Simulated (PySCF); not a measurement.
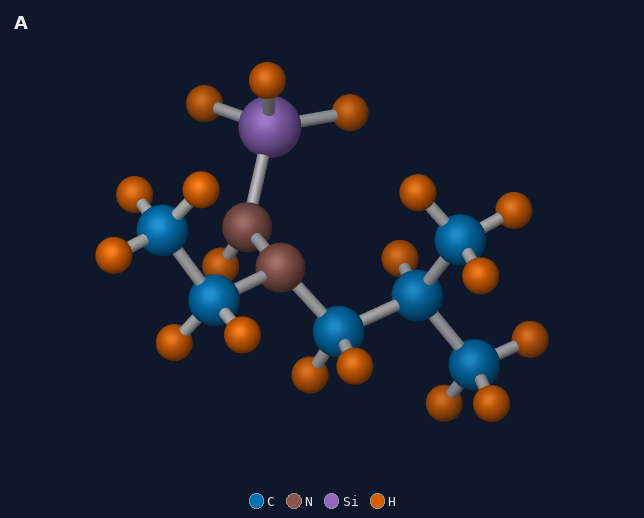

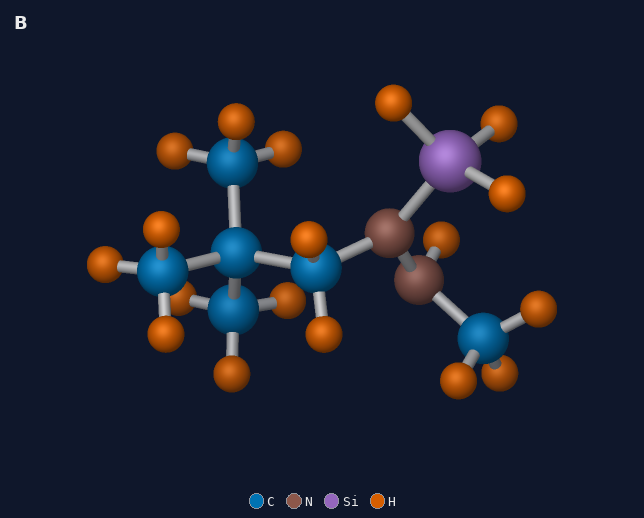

2 stationary structures of one formula. Geometries: GFN2-xTB. Electronic energies: PBE0/pcSseg-1 (PySCF 2.14.0), without zero-point energy. No frequency run is at hand to confirm each as a minimum. Each is one conformer, not always the lowest.

> How are they related?

They are constitutional isomers of C6H18N2Si: A `CCN(CC(C)C)N[SiH3]`, B `CNN([SiH3])CC(C)(C)C`.

> Rank them by energy, lowest first.

A is lowest; B lies 6.2 kcal/mol above it.

The geometry is semi-empirical. Around Si such bond lengths and angles can be off by a tenth of an ångström or more and by several degrees, and values that hang on the shape move with them.

Time and hardware: of two timed runs behind this (PBE0/pcSseg-1 NMR shielding; inputs of 27 atoms), the shorter took 57 s of wall time and the longer 65 s, on one thread of Arm Neoverse V1. The hosts were shared with other jobs, which can slow a run.
